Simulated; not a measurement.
```sh
dft run in.yaml --threads 2 --pin off --events-out ev --progress --plain --max-ram 4352MiB
```

```yaml
crystal:
  periodic: [false, false, false]
  atoms:
    - {symbol: C, position_ang: [-0.557650, 0.689110, -0.290420]}
    - {symbol: Al, position_ang: [0.987010, -0.359245, 0.315114]}
    - {symbol: O, position_ang: [-0.052902, -1.730159, 0.387050]}
    - {symbol: S, position_ang: [-1.430908, -0.880525, -0.133145]}
    - {symbol: H, position_ang: [-0.533232, 1.066523, -1.314475]}
    - {symbol: H, position_ang: [-0.933115, 1.459392, 0.385913]}
    - {symbol: H, position_ang: [2.520796, -0.245105, 0.649974]}
basis:
  gaussian: {orbitals: def2-TZVPP}
hamiltonian: {xc: {name: wB97M-V}}
```

What structure does this define?

The molecule is CH₃AlOS. This geometry has Cs symmetry.

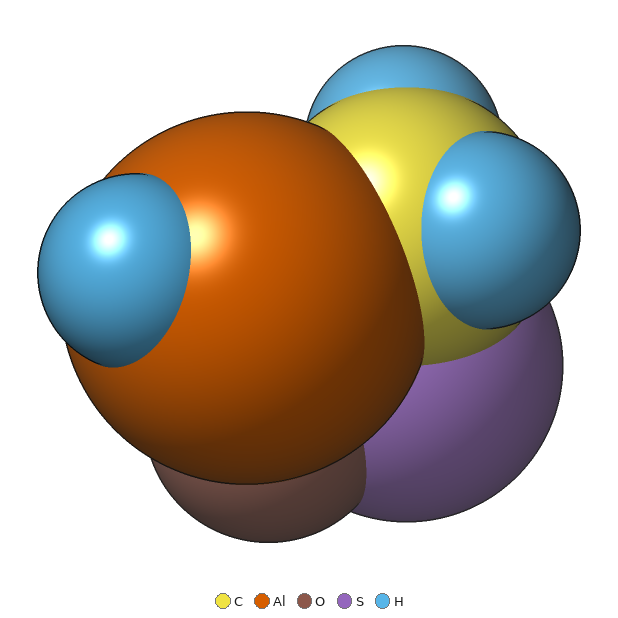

Timing: the wB97M-V/def2-TZVPP run behind this (7 atoms in its input) took 11 s (wall time) on 2 threads of Arm Neoverse V2. The host was shared with other jobs. The program was a development build.
